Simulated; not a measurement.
# Calculations on C3H7BN2

### Relaxation

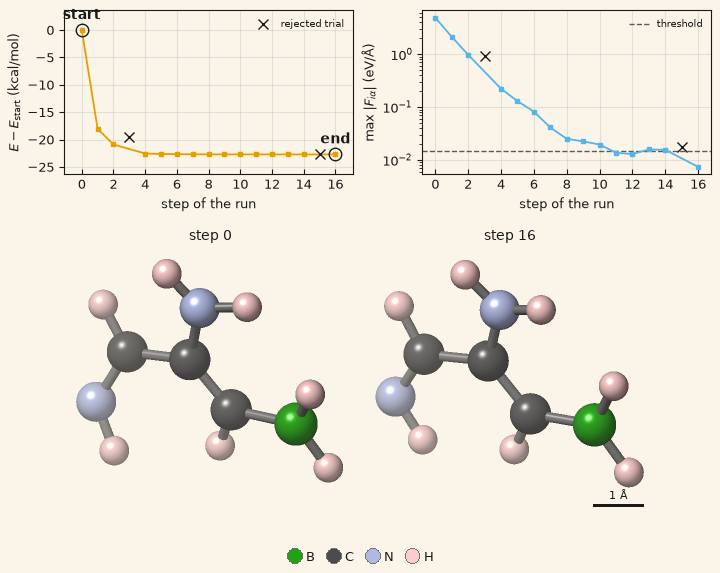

First and last geometry of a relaxation of C₃H₇BN₂, with the history of the run. The picture is a ball-and-stick view, seen at a tilt.

The run was meant to prepare an end point of a later path (torsion) calculation, from a guessed geometry; whether the relaxed structure still is that end point isn't judged here.

Theory: RKS B3LYP/def2-SVP.

The input:
```yaml
crystal:
  periodic: [false, false, false]
  atoms:
    - { symbol: B, position_ang: [-1.1461, -1.8804, 0.1398] }
    - { symbol: C, position_ang: [-0.7926, -0.3354, 0.3468] }
    - { symbol: C, position_ang: [0.2454, 0.2849, -0.2164] }
    - { symbol: "N", position_ang: [1.1917, -0.3635, -1.1677] }
    - { symbol: C, position_ang: [0.5927, 1.691, 0.0977] }
    - { symbol: "N", position_ang: [0.2572, 2.2825, 1.2311] }
    - { symbol: H, position_ang: [-0.4883, -2.6022, -0.4495] }
    - { symbol: H, position_ang: [-2.1309, -2.2301, 0.646] }
    - { symbol: H, position_ang: [-1.4545, 0.2337, 1.037] }
    - { symbol: H, position_ang: [1.9651, 0.114, -1.514] }
    - { symbol: H, position_ang: [0.8929, -1.3126, -1.5408] }
    - { symbol: H, position_ang: [1.1973, 2.2753, -0.5765] }
    - { symbol: H, position_ang: [-0.3095, 1.8081, 1.9813] }
basis:
  gaussian: { orbitals: def2-SVP }
hamiltonian:
  xc: b3lyp
relax:
  f_tol: 0.015
  max_steps: 40
```

Launched with:
```bash
dft run input.yaml --threads 2 --pin off --max-ram 3072MiB --backend cpu --events-out ev --progress --plain --runs-dir out
```

What do the curves and the structures tell?

Answer. It converged. After 14 accepted moves (16 points after the start) the energy has fallen by 22.7 kcal/mol. The largest force component goes from 4.9 to 0.0074 eV/Å. The line search rejected the trial steps at points 3, 15 of the run, counted from 0. The atom that moves furthest after the best rigid fit is H13 (0.33 Å). By element the largest moves are H 0.33 Å, N 0.15 Å, C 0.12 Å, B 0.05 Å. Near-neighbour distances that change, for instance: C3–N4 1.490 → 1.352 Å, B1–C2 1.598 → 1.508 Å, B1–H7 1.141 → 1.217 Å, C5–N6 1.322 → 1.268 Å. Among the angles between lasting bonds that change: C5–N6–H13 123.1° → 110.9°, C2–B1–H8 115.0° → 121.5°, C3–C5–H12 120.9° → 114.6°.

### Relaxation

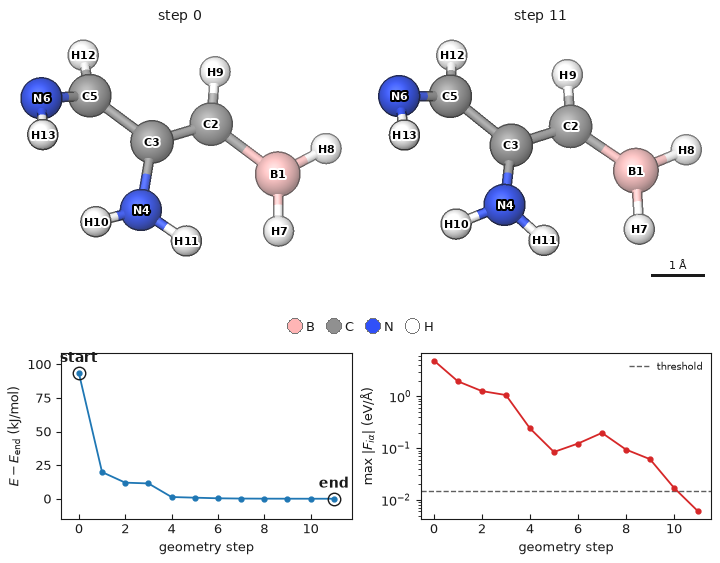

First and last geometry of a relaxation of C$_{3}$H$_{7}$BN$_{2}$, with the history of the run. Style: ball-and-stick. Shown at a tilt.

The run was meant to prepare an end point of a later path (torsion) calculation, from a guessed geometry; whether the relaxed structure still is that end point isn't judged here.

Theory: RKS B3LYP/def2-SVP.

Input file:
```yaml
crystal:
  periodic: [false, false, false]
  atoms:
    - { symbol: B, position_ang: [-1.1461, -1.8804, 0.1398] }
    - { symbol: C, position_ang: [-0.7926, -0.3354, 0.3468] }
    - { symbol: C, position_ang: [0.2454, 0.2849, -0.2164] }
    - { symbol: "N", position_ang: [1.1917, -0.3635, -1.1677] }
    - { symbol: C, position_ang: [0.5927, 1.691, 0.0977] }
    - { symbol: "N", position_ang: [1.26696, 2.47102, -0.72932] }
    - { symbol: H, position_ang: [-0.4883, -2.6022, -0.4495] }
    - { symbol: H, position_ang: [-2.1309, -2.2301, 0.646] }
    - { symbol: H, position_ang: [-1.4545, 0.2337, 1.037] }
    - { symbol: H, position_ang: [1.9651, 0.114, -1.514] }
    - { symbol: H, position_ang: [0.8929, -1.3126, -1.5408] }
    - { symbol: H, position_ang: [0.24736, 2.15634, 1.00637] }
    - { symbol: H, position_ang: [1.63498, 2.14105, -1.65921] }
basis:
  gaussian: { orbitals: def2-SVP }
hamiltonian:
  xc: b3lyp
relax:
  f_tol: 0.015
  max_steps: 40
```

Launched with:
```bash
dft run input.yaml --threads 2 --pin off --max-ram 3072MiB --backend cpu --events-out ev --progress --plain --runs-dir out
```

### What do the curves and the structures tell?

It converged. The atom that moves furthest after the best rigid fit is H12 (0.17 Å). Largest moves by element: H 0.17 Å, N 0.16 Å, C 0.10 Å, B 0.08 Å. Near-neighbour distances that change, for instance: C3–N4 1.490 → 1.359 Å, B1–C2 1.598 → 1.514 Å, B1–H7 1.141 → 1.216 Å, C2–C3 1.334 → 1.383 Å. Among the angles between lasting bonds that change: C5–N6–H13 123.1° → 111.3°, C3–C5–H12 120.9° → 114.1°, C2–B1–H8 115.0° → 121.5°. After 11 geometry steps the energy has fallen by 93.5 kJ/mol. The largest force component goes from 4.9 to 0.006 eV/Å. The run took 45 s on 2 threads of Arm Neoverse V1, on a shared host, peak memory 0.28 GiB.

### Path

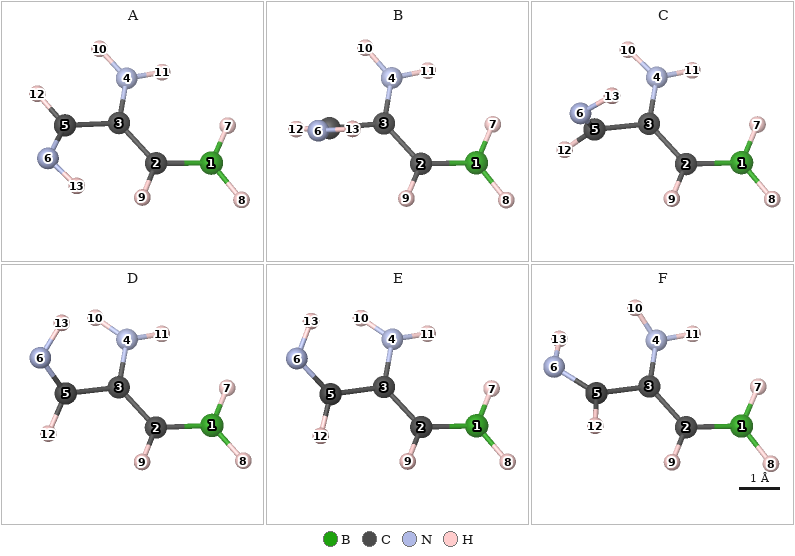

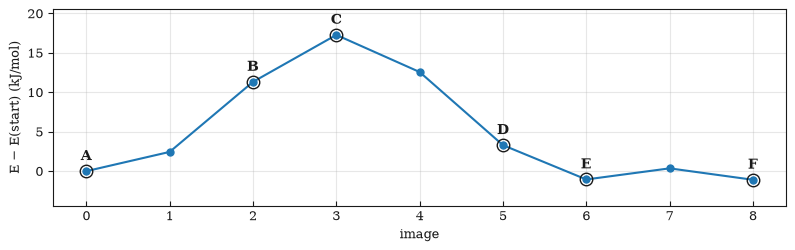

A nudged-elastic-band calculation for C3H7BN2. Images are numbered from 0 (start) to 8 (end). Frames A to F are images 0, 2, 3, 5, 6, 8. A ball-and-stick model, seen at a tilt.

All numbers below come from an electronic-structure code, RKS B3LYP/def2-SVP. Set-up: 7 movable images; climbing image; force threshold 0.05 eV/Å; iteration limit 60; starting path through a guess of the saddle point.

Question: Read off the barrier and say what moves.

Answer: Forward barrier 17.3 kJ/mol, backward barrier 18.4 kJ/mol, with image 3 at the top; the reaction energy is −1.1 kJ/mol. The profile has 2 maxima (images 3, 7) with a dip at image 6 (−1.1 kJ/mol), so the process runs in steps. The path has more than one stage, and so few images may leave a stage unresolved. No bond forms or breaks between the ends. Bond angles that change up to the highest image, for instance: C3–C5–N6 128.2° → 126.1°, C2–C3–C5 122.5° → 120.4°. The band converged in 15 iterations. The largest component of the band force went from 50 to 0.023 eV/Å. The climbing image converged on the top of the path. Its vibrational analysis gives one imaginary mode (136i cm⁻¹), as a transition state must have.
